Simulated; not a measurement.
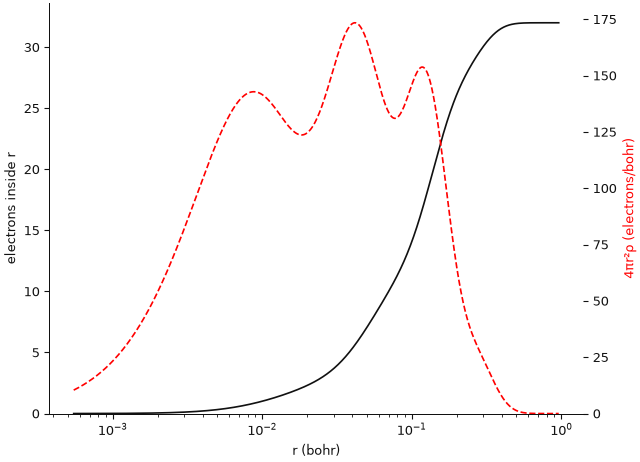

System: U⁶⁰⁺ (Z = 92, 32 electrons), configuration [Ar] 3d10 4s2 4p2 (4p1/2: 2). Computed with the in-house radial solver: Dirac Kohn-Sham, PBE, spin-unpolarised, spherical densities, point nucleus.

The plot shows the number of electrons inside radius r (solid) and the radial density 4πr²ρ (dashed).

Read the plot.

The count levels off at 32 electrons. Half of them lie within 0.113 bohr, 90 % within 0.257 bohr and 99 % within 0.418 bohr. The radial density has minima at 0.0183 and 0.0774 bohr, where the count stands at 2.1 and 11.0; these part the shells that the density resolves.

Timing: the run behind this took 0.13 s of wall time on one thread (processor not recorded).
